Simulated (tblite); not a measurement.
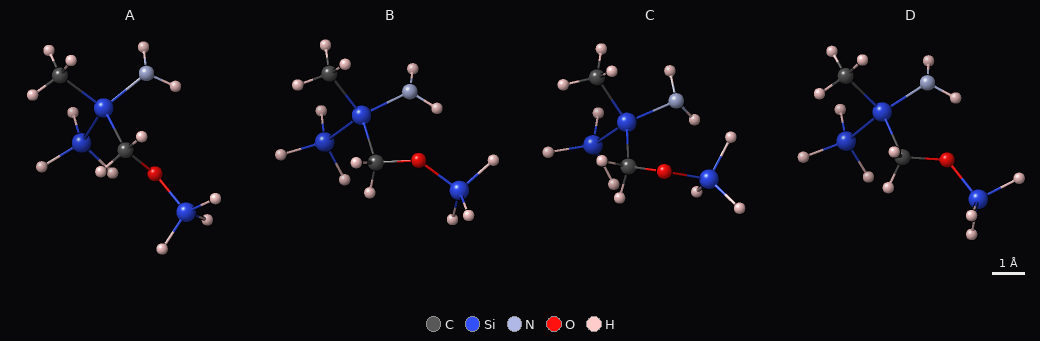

4 geometries from one relaxation of C2H13NOSi3, in shuffled order. The picture is a ball-and-stick view, seen from a free direction.

Computed with GFN2-xTB geometry optimisation, gas phase in tblite 0.8.0. 

Question: Order the frames from highest to lowest energy.

Answer: C, B, D, A. They are steps 0, 150, 227, 297, at +25.4 kcal/mol, +3.59 kcal/mol, +2.24 kcal/mol relative to the last. The largest move after the best rigid fit is that of an H atom, 2.94 Å. Largest moves by element: H 2.94 Å, O 1.60 Å, Si 1.06 Å, N 0.96 Å, C 0.74 Å. Near-neighbour distances that change, for instance: Si–Si 3.295 → 4.264 Å, C–Si 1.823 → 1.915 Å, O–Si 1.704 → 1.616 Å, Si–Si 2.247 → 2.326 Å. Bond angles that change, for instance: C–O–Si 113.3° → 129.4°, N–Si–C 116.8° → 102.2°, Si–C–O 117.8° → 104.7°. Among other motions, groups turn about C–O by about 130°, C–Si by about 85°, O–Si by about 80°. Over 297 geometry steps the energy falls by 25.4 kcal/mol. Cost: 3 s on 1 thread of Arm Neoverse V1 (shared host).
